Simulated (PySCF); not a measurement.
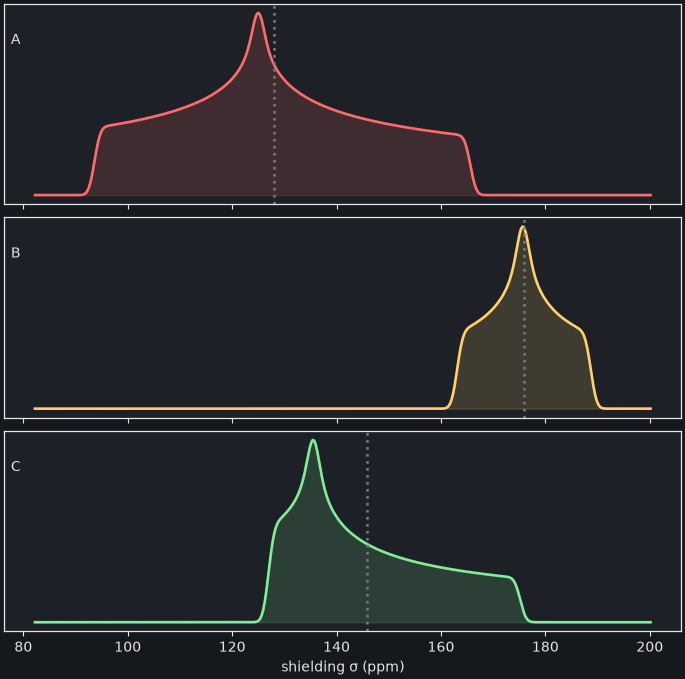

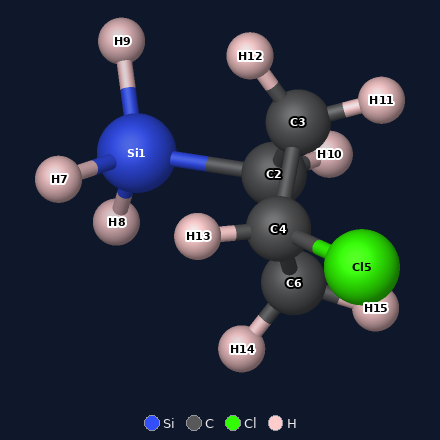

Static powder patterns (¹³C) from GIAO shielding tensors of C₄H₉ClSi, SMILES [SiH3][C@H]1C[C@H](Cl)C1, PBE0/pcSseg-1 (IEF-PCM acetone), PySCF, at a PBE0-D3(BJ)/def2-SVP geometry (no frequency check); absolute shielding, one fixed geometry of the isolated molecule without any motion, no dipolar terms. The dotted line is the isotropic value; skew is 3(σiso − σ22)/span.

Question: The panels belong to C2, C4 and C6. Which is which?

Answer: panel A: C4, σ11, σ22, σ33 = 94, 125, 166 ppm, isotropic 128, span 72 ppm, skew 0.13; panel B: C2, σ11, σ22, σ33 = 163, 176, 189 ppm, isotropic 176, span 26 ppm, skew 0.02; panel C: C6, σ11, σ22, σ33 = 127, 136, 175 ppm, isotropic 146, span 48 ppm, skew 0.64.

Caveats: one conformer of a flexible molecule.

Cost: the PBE0/pcSseg-1 NMR shielding run behind this (15 atoms in its input) took 56 s on one thread (processor not recorded).
